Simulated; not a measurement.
# Band structure of 1T-ZrSe₂ monolayer in an electric field

1T-ZrSe₂ monolayer, with a = 3.755 Å in the plane. Calculated with the PBE functional (a plane-wave cutoff of 420 eV and 12 × 12 × 1 k-points). The field stands at right angles to the layer. Each panel has its zero at its own valence-band top.

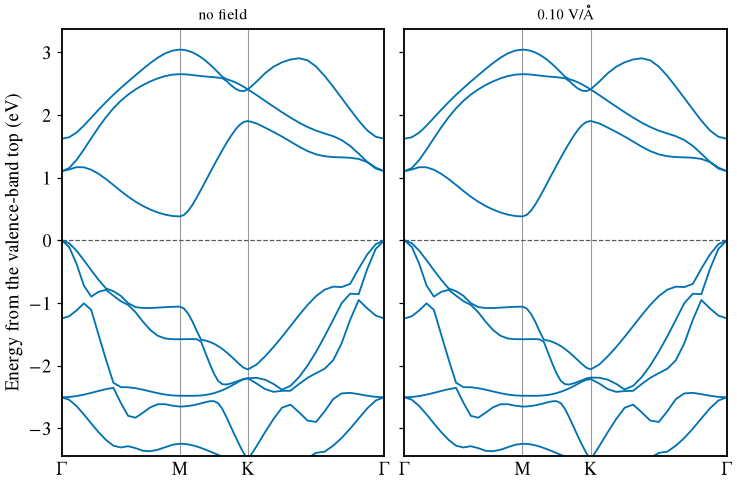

| field | gap on the path (eV) | smallest vertical gap (eV) | valence top | conduction bottom |
| --- | --- | --- | --- | --- |
| no field | 0.38 | 1.10 | Γ | M |
| 0.10 V/Å | 0.38 | 1.10 | Γ | M |

The gap on this path changes by less than 0.01 eV. Gaps from PBE tend to fall short of measured ones, often by a third or more. The run leaves out spin–orbit coupling, which splits some of these bands by up to a few tenths of an eV.

What the underlying runs cost (PBE-D3(BJ), ZrSe2, 3 atoms, k-mesh 12×12×1, cutoff 420 eV), all on 2 threads of Arm Neoverse V2, shared host:

| run | wall time |
| --- | --- |
| SCF, bands and DOS | 10 s |
| SCF and bands | 11 s |
